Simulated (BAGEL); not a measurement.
# HF/6-31G(d) (density fitting with qzvpp-jkfit, spherical functions) run of GaNH3F (SMILES [NH2][GaH][F])

Aim: the energy change on altering one bond length of GaNH3F at HF/6-31G* (density fitting with qzvpp-jkfit, spherical functions), from 2 runs. 

The results are computed with BAGEL 1.2.2.

2 further runs of the same task are left out: 1 that didn't finish, 1 set aside as unsound or not needed.

### 1 The structure to begin with

The species is GaNH3F (6 atoms), meant as a singlet with charge 0. As SMILES, `[NH2][GaH][F]`. Geometry: a GFN2-xTB relaxation, a rough one for these elements and not checked as a minimum.

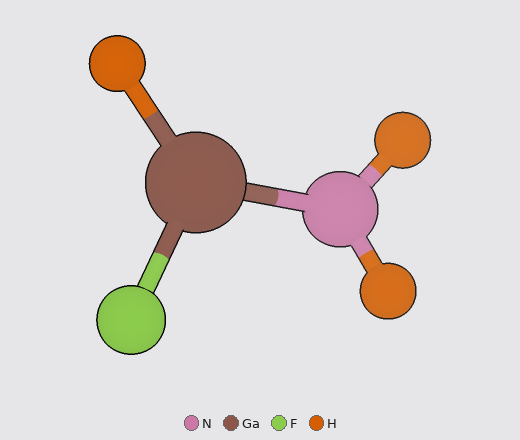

Viewed from a chosen angle; nitrogen pink, gallium brown, fluorine green, hydrogen orange.

### 2 A single-point energy at HF/6-31G(d) (density fitting with qzvpp-jkfit, spherical functions)

The input, input.json:

```json
{ "bagel": [

{
  "title": "molecule",
  "basis": "6-31gs.json",
  "df_basis": "qzvpp-jkfit",
  "angstrom": "true",
  "geometry": [
    { "atom": "N", "xyz": [      -0.697790,       0.231100,      -0.723710 ] },
    { "atom": "Ga", "xyz": [       0.403260,      -0.094600,       0.689280 ] },
    { "atom": "F", "xyz": [       1.149290,      -1.664870,       0.653660 ] },
    { "atom": "H", "xyz": [      -1.011610,       1.151980,      -1.000660 ] },
    { "atom": "H", "xyz": [      -0.562460,      -0.341490,      -1.551780 ] },
    { "atom": "H", "xyz": [       0.719320,       0.717880,       1.933200 ] }
  ]
},

{
  "title": "hf",
  "charge": 0
},

{
  "title": "print",
  "file": "orbitals.molden",
  "orbitals": "true"
}

]}
```

The basis set 6-31G* is read from a file made from the Basis Set Exchange's data (not shown).

Launch:

```bash
$ BAGEL_NUM_THREADS=1 BAGEL input.json > input.out
```

What it wrote:

```text
* using 1 threads per process

  ===============================================================
  ===============================================================

  *** Geometry ***

  { "atom" : "N", "xyz" : [     -1.318632,      0.436716,     -1.367614 ] },
  { "atom" : "Ga", "xyz" : [      0.762051,     -0.178768,      1.302550 ] },
  { "atom" : "F", "xyz" : [      2.171843,     -3.146148,      1.235238 ] },
  { "atom" : "H", "xyz" : [     -1.911666,      2.176927,     -1.890973 ] },
  { "atom" : "H", "xyz" : [     -1.062895,     -0.645323,     -2.932439 ] },
  { "atom" : "H", "xyz" : [      1.359318,      1.356597,      3.653219 ] },

  Number of auxiliary basis functions:      474

  Since a DF basis is specified, we compute 2- and 3-index integrals:
    o Being stored without compression. Storage requirement is 0.017 GB

  Number of basis functions:       66
  Number of electrons      :       50

    * METHOD: MOLECULE                             0.67

  *** RHF ***

  === Nuclear Repulsion ===
   196.7470133965

      * DIIS with orbital gradients will be used.

  === RHF iteration (6-31gs.json) ===
      0      -2078.36796508          0.02858897           0.10
      1      -2078.53073686          0.01930968           0.10
      2      -2078.64291697          0.00148914           0.12
      3      -2078.64389815          0.00065642           0.11
      4      -2078.64401159          0.00010040           0.11
      5      -2078.64401776          0.00002081           0.11
      6      -2078.64401820          0.00000531           0.11
      7      -2078.64401823          0.00000151           0.09
      8      -2078.64401823          0.00000065           0.11
      9      -2078.64401823          0.00000017           0.11
     10      -2078.64401823          0.00000006           0.11
     11      -2078.64401823          0.00000002           0.10
     12      -2078.64401823          0.00000001           0.11
    * SCF iteration converged.

    * Permanent dipole moment:
           (    0.259935,    -1.039291,     0.374545) a.u.

    * METHOD: HF                                   2.05

    * METHOD: PRINT                                0.01

  ===============================================================
```

Wall time 3.6 s (1 thread of Intel Xeon at 2.50GHz (Skylake/Cascade Lake), shared host); peak memory 0.096 GiB.

### 3 The distorted shape

The input, hf.json:

```json
{ "bagel": [

{
  "title": "molecule",
  "basis": "6-31gs.json",
  "df_basis": "qzvpp-jkfit",
  "angstrom": true,
  "geometry": [
    { "atom": "N", "xyz": [   -0.792609,   -0.012645,   -1.096888 ] },
    { "atom": "Ga", "xyz": [    0.308441,   -0.338345,    0.316102 ] },
    { "atom": "F", "xyz": [    1.054471,   -1.908615,    0.280482 ] },
    { "atom": "H", "xyz": [   -1.106429,    0.908235,   -1.373838 ] },
    { "atom": "H", "xyz": [   -0.657279,   -0.585235,   -1.924958 ] },
    { "atom": "H", "xyz": [    0.719320,    0.717880,    1.933200 ] }
  ]
},
{ "title": "hf", "charge": 0 },
{ "title": "print", "file": "orbitals.molden", "orbitals": true }

]}
```

The basis set 6-31G* is read from a file made from the Basis Set Exchange's data (not shown).

Launch:

```bash
$ BAGEL_NUM_THREADS=1 BAGEL hf.json > hf.out
```

What it wrote:

```text
* using 1 threads per process

  ===============================================================
  ===============================================================

  *** Geometry ***

  { "atom" : "N", "xyz" : [     -1.497814,     -0.023896,     -2.072818 ] },
  { "atom" : "Ga", "xyz" : [      0.582869,     -0.639379,      0.597346 ] },
  { "atom" : "F", "xyz" : [      1.992661,     -3.606760,      0.530034 ] },
  { "atom" : "H", "xyz" : [     -2.090848,      1.716315,     -2.596178 ] },
  { "atom" : "H", "xyz" : [     -1.242077,     -1.105934,     -3.637643 ] },
  { "atom" : "H", "xyz" : [      1.359318,      1.356597,      3.653219 ] },

  Number of auxiliary basis functions:      474

  Since a DF basis is specified, we compute 2- and 3-index integrals:
    o Being stored without compression. Storage requirement is 0.017 GB

  Number of basis functions:       66
  Number of electrons      :       50

    * METHOD: MOLECULE                             0.60

  *** RHF ***

  === Nuclear Repulsion ===
   193.8683102143

      * DIIS with orbital gradients will be used.

  === RHF iteration (6-31gs.json) ===
      0      -2078.34509346          0.02810859           0.11
      1      -2078.50089666          0.01921801           0.10
      2      -2078.61266636          0.00148363           0.10
      3      -2078.61377746          0.00063177           0.11
      4      -2078.61389357          0.00011110           0.10
      5      -2078.61390162          0.00002392           0.14
      6      -2078.61390226          0.00000660           0.09
      7      -2078.61390231          0.00000218           0.09
      8      -2078.61390231          0.00000087           0.10
      9      -2078.61390231          0.00000020           0.10
     10      -2078.61390231          0.00000009           0.10
     11      -2078.61390231          0.00000003           0.10
     12      -2078.61390231          0.00000001           0.11
    * SCF iteration converged.

    * Permanent dipole moment:
           (    0.339643,    -0.869234,     0.647966) a.u.

    * METHOD: HF                                   1.89

    * METHOD: PRINT                                0.02

  ===============================================================
```

Wall time 3 s (1 thread of Intel Xeon at 2.50GHz (Skylake/Cascade Lake), shared host); peak memory 0.096 GiB.

### 4 Outcome

Level: HF/6-31G* (density fitting with qzvpp-jkfit, spherical functions).

| quantity | value |
| --- | --- |
| first shape: total energy | -2078.64402 Eh |
| first shape: dipole moment | 2.88 D |
| first shape: HOMO energy | -11.11 eV |
| first shape: LUMO energy | 2.09 eV |
| first shape: HOMO–LUMO gap | 13.20 eV |
| distorted shape: total energy | -2078.61390 Eh |
| distorted shape: dipole moment | 2.89 D |
| distorted shape: HOMO energy | -11.18 eV |
| distorted shape: LUMO energy | 1.94 eV |
| distorted shape: HOMO–LUMO gap | 13.12 eV |
| energy change with the Ga2–H6 bond stretched from 1.519 to 1.975 Å | 0.819 eV |

What this shows: With the Ga2–H6 bond stretched from 1.519 to 1.975 Å the energy rises by 0.82 eV (79.1 kJ/mol). The first shape isn't relaxed at this level, so the change isn't measured from a minimum.
